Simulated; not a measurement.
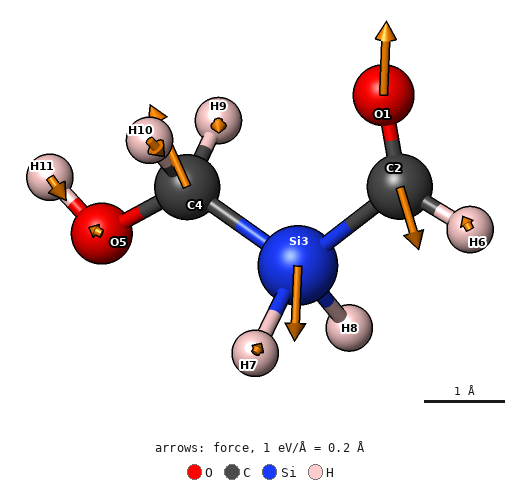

Starting geometry of C₂H₆O₂Si with the computed forces as orange arrows. Style: ball-and-stick. Shown at a tilt.

The run prepares the start of a later molecular dynamics calculation, from a guessed geometry.

Level of theory: RHF/6-31G.

Input file:
```yaml
crystal:
  periodic: [false, false, false]
  atoms:
    - { symbol: O, position_ang: [-1.1166, 2.0957, 0.3708] }
    - { symbol: C, position_ang: [0.0017, 2.054, 0.0135] }
    - { symbol: Si, position_ang: [0.7287, 0.3621, -0.2393] }
    - { symbol: C, position_ang: [-0.421, -0.9799, 0.1257] }
    - { symbol: O, position_ang: [-0.0483, -2.3538, -0.0332] }
    - { symbol: H, position_ang: [0.6558, 2.9413, -0.1688] }
    - { symbol: H, position_ang: [1.9718, 0.2105, 0.6738] }
    - { symbol: H, position_ang: [1.3108, 0.2495, -1.6279] }
    - { symbol: H, position_ang: [-1.3484, -0.8417, -0.497] }
    - { symbol: H, position_ang: [-0.8519, -0.8753, 1.181] }
    - { symbol: H, position_ang: [-0.8174, -2.9193, 0.2218] }
basis:
  gaussian: { orbitals: "6-31G" }
hamiltonian:
  xc: hf
relax:
  f_tol: 0.02
  max_steps: 40
```

Run as
```bash
dft run input.yaml --threads 1 --pin off --max-ram 2048MiB --backend cpu --events-out ev --progress --plain --runs-dir out
```

Q: Is this structure relaxed? If not, where do the atoms go?

A: It isn't relaxed: the largest force vector, on C4, is 5.77 eV/Å. The final displacements follow the starting forces only in part (cosine between the two patterns 0.40). Over 9 accepted moves (11 points after the start) the energy falls by 19.8 kcal/mol. The largest force component goes from 5.3 to 0.0029 eV/Å. The line search rejected the trial steps at points 2, 9 of the run, counted from 0. The forces were under the threshold at step 7 (counted from 0), but the run went on from there. The largest move after the best rigid fit is that of H11, 0.27 Å. Largest moves by element: H 0.27 Å, C 0.18 Å, O 0.13 Å, Si 0.10 Å. Some distances before and after: Si3–C4 1.804 → 1.914 Å, C2–Si3 1.859 → 1.947 Å, C4–H10 1.145 → 1.084 Å, Si3–H7 1.550 → 1.489 Å. Bond angles that change, for instance: Si3–C4–O5 121.7° → 104.4°, H9–C4–H10 100.9° → 108.1°, H7–Si3–H8 103.0° → 109.8°. The run took 13 s on 1 thread of Intel(R) Xeon(R) 6975P-C (Granite Rapids), with other jobs on the host, peak memory 0.15 GiB.
